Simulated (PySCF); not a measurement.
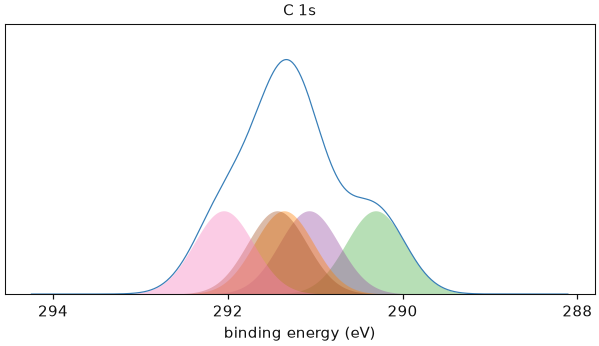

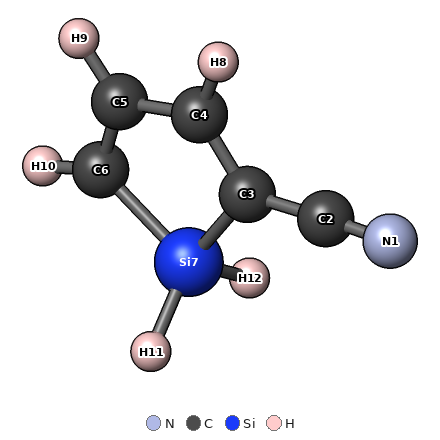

Simulated XPS of C₅H₅NSi, SMILES N#CC1=CC=C[SiH2]1. Vertical core-electron binding energies by ΔSCF (B3LYP, pcX-2 on the ionised atom, pcseg-1 elsewhere, spin-free X2C; PySCF, at a PBE0-D3(BJ)/def2-SVP geometry (no frequency check)), gas phase, against the vacuum level. One atom of each kind was ionised; within a panel, areas follow the number of like atoms, Gaussians of 0.8 eV full width. Only the regions named are shown. Lines closer than the width merge in the curve.

### Assign the components.

| level | atoms | binding energy (eV) |
| --- | --- | --- |
| C 1s | C2 | 292.0 |
| C 1s | C4 | 291.4 |
| C 1s | C5 | 291.4 |
| C 1s | C3 | 291.1 |
| C 1s | C6 | 290.3 |

### How large is the chemical shift across the C 1s region?

1.7 eV, from C6 at 290.3 eV to C2 at 292.0 eV.

Cost: the PySCF run behind this (12 atoms in its input) took 1.9 min of wall time on one thread of Arm Neoverse N1, with a peak memory of 0.73 GiB. The host was shared, so the time is rough.
